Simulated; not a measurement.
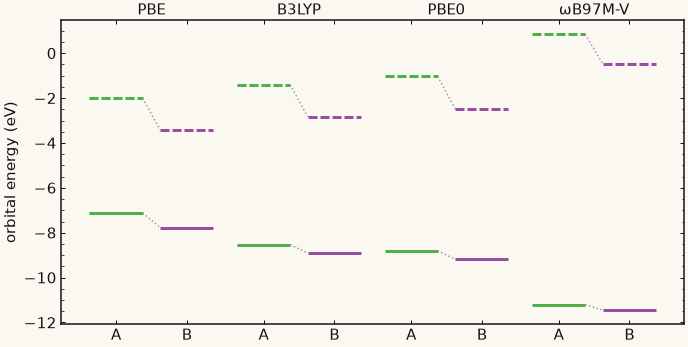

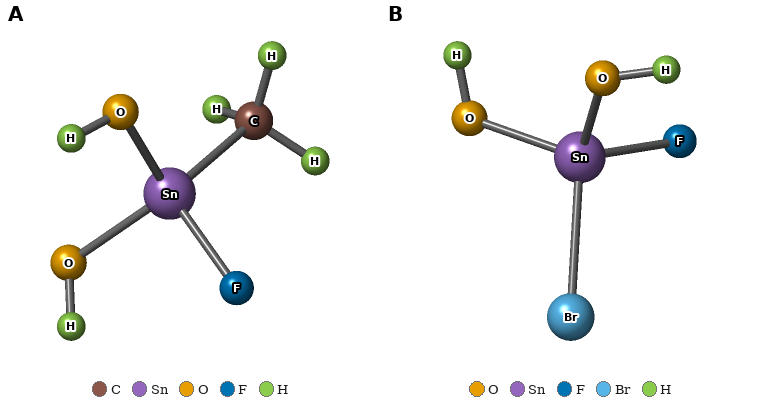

One change: A, CH₅FO₂Sn (SMILES [CH3][Sn]([OH])([OH])[F]), becomes B, SnH₂O₂BrF (SMILES [OH][Sn]([OH])([F])[Br]). CH₃ on Sn is replaced by Br. HOMO (solid) and LUMO (dashed) computed in def2-TZVPP at PBE0-D4/def2-TZVP geometries, both minima by their frequencies, gas phase. Empty levels above zero depend strongly on the basis.

> What does the change do to HOMO and LUMO?

PBE: the HOMO falls by 0.65 eV, the LUMO falls by 1.42 eV, and the separation goes from 5.12 to 4.35 eV. B3LYP: the HOMO falls by 0.37 eV, the LUMO falls by 1.44 eV, and the separation goes from 7.14 to 6.07 eV. PBE0: the HOMO falls by 0.39 eV, the LUMO falls by 1.47 eV, and the separation goes from 7.78 to 6.69 eV. ωB97M-V: the HOMO falls by 0.25 eV, the LUMO falls by 1.32 eV, and the separation goes from 12.05 to 10.97 eV.

> Do the functionals agree on the effect?

They agree on the direction for both levels; the HOMO shift lies between −0.65 and −0.25 eV and the LUMO shift between −1.47 and −1.32 eV, while the separations themselves differ by up to 6.9 eV between functionals.

Known limits of this run: core potentials past krypton; spin-orbit coupling is left out, and with Sn it can shift these values.
